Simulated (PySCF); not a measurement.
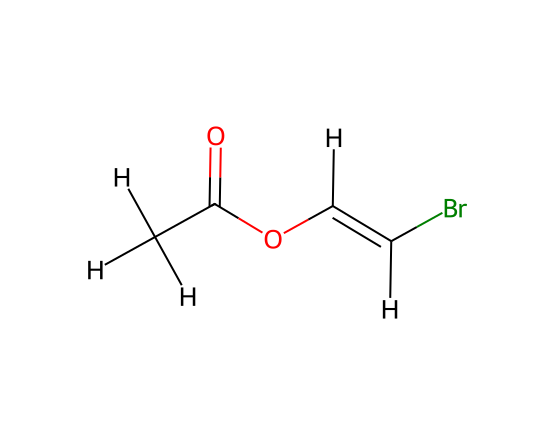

Structural formula above. The computed structure is the end point of a GFN2-xTB optimisation. No frequency run is at hand to confirm it as a minimum.

Describe the 3D structure.

It has 12 atoms: 4 carbon, 5 hydrogen, 1 bromine and 2 oxygen (C4H5BrO2). SMILES: `CC(=O)O/C=C/Br`. It has no ring. Among its groups: ester, alkene, C–Br bond. The point group is Cs. Coordination: 1 C tetrahedral; 3 C trigonal planar; 1 O bent.

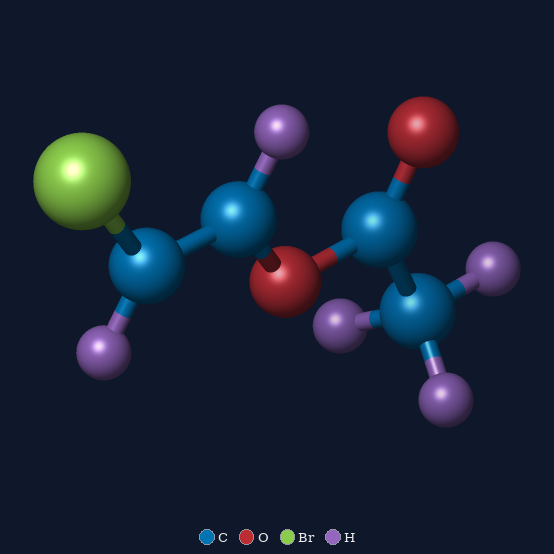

Run time: the run behind this (12 atoms in its input) needed 44 s of wall time on one thread (processor not recorded).
